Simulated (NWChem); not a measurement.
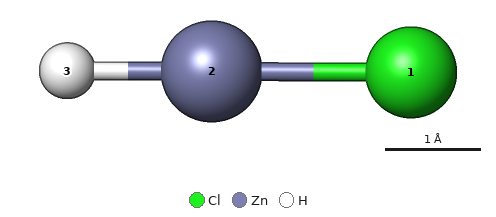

**Figure 1.** The structure as given in the input (ball-and-stick view, seen on its broad side; atoms are numbered from 1 in the order of the input). Sticks mark near contacts. Bond lengths as drawn: Cl–Zn 2.10 Å and H–Zn 1.52 Å.

Single-point calculation, with input and output: ZnHCl

ZnHCl, computed with B3LYP/3-21G, RKS, dispersion D2 (NWChem 7.3.0).

### Input file
```
start clhzn
title "ClHZn B3LYP"
memory 2200 mb
geometry units angstrom noautosym nocenter noautoz
   Cl      -0.924940       3.015540       0.062030
   Zn      -1.734380       2.691130      -1.850610
   H       -2.319420       2.455890      -3.233850
end
basis "ao basis" spherical bse
   * library 3-21G
end
dft
   xc b3lyp
   disp vdw 2
   grid fine
   convergence energy 1e-08
   iterations 100
   mulliken
   print low
end
task dft energy
```

Machine: 1 thread of Intel Xeon @ 3.00GHz (Skylake/Cascade Lake), 16 GiB of memory available, shared host.

Launch command:
```bash
nwchem clhzn.nw > clhzn.out
```

### Log
```
Northwest Computational Chemistry Package (NWChem) 7.3.0
             --------------------------------------------------------

           Job information
           ---------------

    nwchem branch   = 7.3.0
    use scalapack   = T
    input           = clhzn.nw
    prefix          = clhzn.
    data base       = ./clhzn.db
    status          = startup
    nproc           =        1

           Memory information
           ------------------

    heap     =     72089600 doubles =      550.0 Mbytes
    stack    =     72089597 doubles =      550.0 Mbytes
    global   =    144179200 doubles =     1100.0 Mbytes (distinct from heap & stack)
    total    =    288358397 doubles =     2200.0 Mbytes
    verify   = yes
    hardfail = no

           Directory information
           ---------------------

  0 permanent = .
  0 scratch   = .

                                NWChem Input Module
                                -------------------

                                    ClHZn B3LYP
                                    -----------

 Scaling coordinates for geometry "geometry" by  1.889725989
 (inverse scale =  0.529177249)

                             Geometry "geometry" -> ""
                             -------------------------

 Output coordinates in angstroms (scale by  1.889725989 to convert to a.u.)

  No.       Tag          Charge          X              Y              Z
 ---- ---------------- ---------- -------------- -------------- --------------
    1 Cl                  17.0000    -0.92494000     3.01554000     0.06203000
    2 Zn                  30.0000    -1.73438000     2.69113000    -1.85061000
    3 H                    1.0000    -2.31942000     2.45589000    -3.23385000

      Atomic Mass
      -----------

      Cl                34.968850
      Zn                63.929100
      H                  1.007825

 Effective nuclear repulsion energy (a.u.)     141.3155281561

            Nuclear Dipole moment (a.u.)
            ----------------------------
        X                 Y               Z
 ---------------- ---------------- ----------------
  -132.4221707045   254.0811613768  -109.0327297877

            XYZ format geometry
            -------------------
     3
 geometry
 Cl                   -0.92494000     3.01554000     0.06203000
 Zn                   -1.73438000     2.69113000    -1.85061000
 H                    -2.31942000     2.45589000    -3.23385000

 ==============================================================================
                                internuclear distances
 ------------------------------------------------------------------------------
       center one      |      center two      | atomic units |  angstroms
 ------------------------------------------------------------------------------
    2 Zn               |   1 Cl               |     3.97230  |     2.10205
    3 H                |   2 Zn               |     2.87273  |     1.52019
 ------------------------------------------------------------------------------
                         number of included internuclear distances:          2
 ==============================================================================

 ==============================================================================
                                 internuclear angles
 ------------------------------------------------------------------------------
        center 1       |       center 2       |       center 3       |  degrees
 ------------------------------------------------------------------------------
    1 Cl               |   2 Zn               |   3 H                |   179.97
 ------------------------------------------------------------------------------
                            number of included internuclear angles:          1
 ==============================================================================

 Summary of "ao basis" -> "" (spherical)
 ------------------------------------------------------------------------------
       Tag                 Description            Shells   Functions and Types
 ---------------- ------------------------------  ------  ---------------------
 *                           3-21G                    on all atoms

                                 NWChem DFT Module
                                 -----------------

                                    ClHZn B3LYP

                      Basis "ao basis" -> "ao basis" (spherical)
                      -----
  [basis functions not shown]

 Summary of "ao basis" -> "ao basis" (spherical)
 ------------------------------------------------------------------------------
       Tag                 Description            Shells   Functions and Types
 ---------------- ------------------------------  ------  ---------------------
 Cl                          3-21G                   7       13   4s3p
 Zn                          3-21G                  11       27   5s4p2d
 H                           3-21G                   2        2   2s

  Caching 1-el integrals
   Time after variat. SCF:      0.2

     ---------------------------------------------
      Total Density - Mulliken Population Analysis
     ---------------------------------------------

    Atom       Charge   Shell Charges
 -----------   ------   -------------------------------------------------------
    1 Cl  17    17.69   2.00  1.96  5.91  1.15  3.21  0.86  2.60
    2 Zn  30    29.22   2.00  2.00  6.00  2.00  5.97  0.70  0.33  0.28  0.02  5.04  4.89
    3 H    1     1.09   0.37  0.72
   Time prior to 1st pass:      0.2

           Memory utilization after 1st SCF pass:
           Heap Space remaining (MW):       37.13            37131176
          Stack Space remaining (MW):       72.09            72089236

   convergence    iter        energy       DeltaE   RMS-Dens  Diis-err    time
 ---------------- ----- ----------------- --------- --------- ---------  ------
 d= 0,ls=0.0,diis     1  -2229.1487955157 -2.37D+03  2.83D-02  2.60D-01     0.5
 d= 0,ls=0.0,diis     2  -2229.1679046818 -1.91D-02  1.22D-02  1.73D-01     0.8
 d= 0,ls=0.0,diis     3  -2229.1949579756 -2.71D-02  2.95D-03  2.14D-02     1.1
 d= 0,ls=0.0,diis     4  -2229.1980110820 -3.05D-03  4.34D-04  1.01D-03     1.4
 d= 0,ls=0.0,diis     5  -2229.1980657250 -5.46D-05  1.88D-04  1.63D-04     1.7
  Resetting Diis
 d= 0,ls=0.0,diis     6  -2229.1980727286 -7.00D-06  3.52D-05  1.02D-06     2.0
 d= 0,ls=0.0,diis     7  -2229.1980730103 -2.82D-07  6.84D-06  2.04D-08     2.3
 d= 0,ls=0.0,diis     8  -2229.1980730139 -3.65D-09  2.79D-06  5.95D-09     2.7

         Total DFT energy =    -2229.198073013948
      One electron energy =    -3388.779508030015
           Coulomb energy =     1118.092164065340
    Exchange-Corr. energy =      -99.826060850895
 Nuclear repulsion energy =      141.315528156097

    Dispersion correction =       -0.000196354475

 Numeric. integr. density =       48.000000881629

     Total iterative time =      2.4s

     ---------------------------------------------
      Total Density - Mulliken Population Analysis
     ---------------------------------------------

    Atom       Charge   Shell Charges
 -----------   ------   -------------------------------------------------------
    1 Cl  17    17.36   2.00  1.95  5.90  1.16  3.07  0.86  2.42
    2 Zn  30    29.59   2.00  2.00  6.00  2.00  5.97  1.02  0.70  0.09  0.02  5.05  4.75
    3 H    1     1.05   0.42  0.63

     -------------------------------------------
      Total Density - Lowdin Population Analysis
     -------------------------------------------

    Atom       Charge   Shell Charges
 -----------   ------   -------------------------------------------------------
    1 Cl  17    17.21   2.00  1.95  5.84  1.03  2.95  0.82  2.62
    2 Zn  30    29.74   2.00  2.00  6.00  1.98  5.93  0.75  0.72  0.32  0.23  5.03  4.78
    3 H    1     1.05   0.42  0.63

 Task  times  cpu:        2.6s     wall:        2.6s
 Total times  cpu:        2.7s     wall:        2.7s
```

### Key numbers

| quantity | value |
| --- | --- |
| outcome | converged |
| total energy | −2229.198073 hartree |
| dispersion energy | −0.000196 hartree |
| wall time | 3.3 s |
| peak memory | 0.11 GiB |
